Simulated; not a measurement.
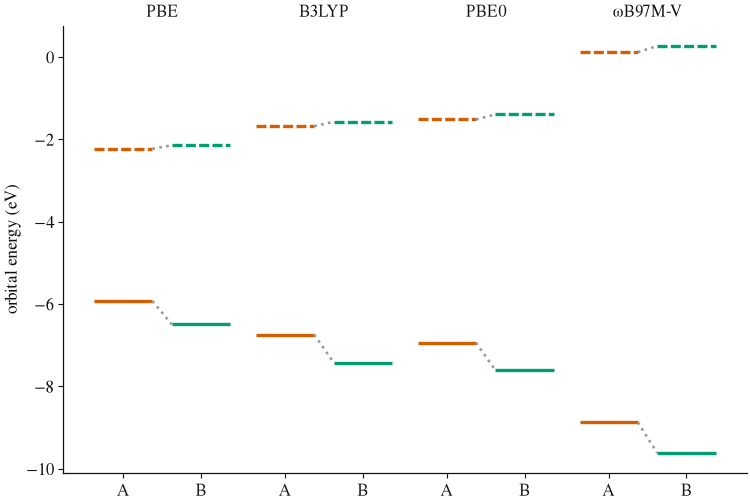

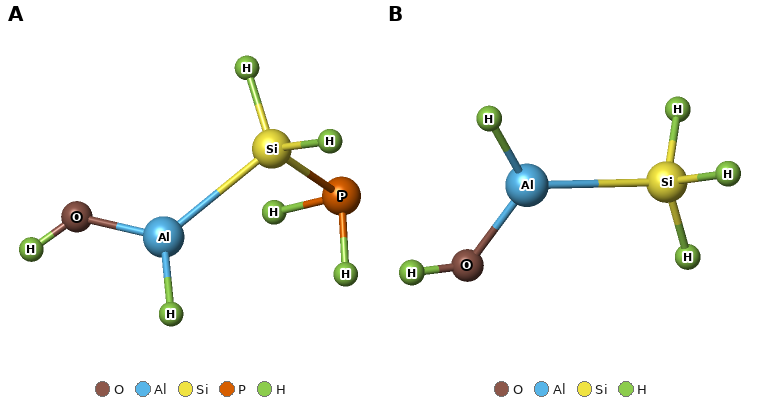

One change: A, AlSiPH₆O (SMILES [OH][AlH][SiH2]P), becomes B, AlSiH₅O (SMILES [OH][AlH][SiH3]). PH₂ on Si is replaced by H. HOMO (solid) and LUMO (dashed) computed in def2-TZVPP at PBE0-D4/def2-TZVP geometries, both minima by their frequencies, gas phase. Empty levels above zero depend strongly on the basis.

### What does the change do to HOMO and LUMO?

PBE: the HOMO falls by 0.57 eV, the LUMO rises by 0.08 eV, and the separation goes from 3.70 to 4.35 eV. B3LYP: the HOMO falls by 0.68 eV, the LUMO rises by 0.10 eV, and the separation goes from 5.07 to 5.85 eV. PBE0: the HOMO falls by 0.67 eV, the LUMO rises by 0.12 eV, and the separation goes from 5.42 to 6.22 eV. ωB97M-V: the HOMO falls by 0.75 eV, the LUMO rises by 0.15 eV, and the separation goes from 8.99 to 9.89 eV.

### Do the functionals agree on the effect?

They agree on the direction for both levels; the HOMO shift lies between −0.75 and −0.57 eV and the LUMO shift between 0.08 and 0.15 eV, while the separations themselves differ by up to 5.5 eV between functionals.

Note: one conformer of each flexible molecule.
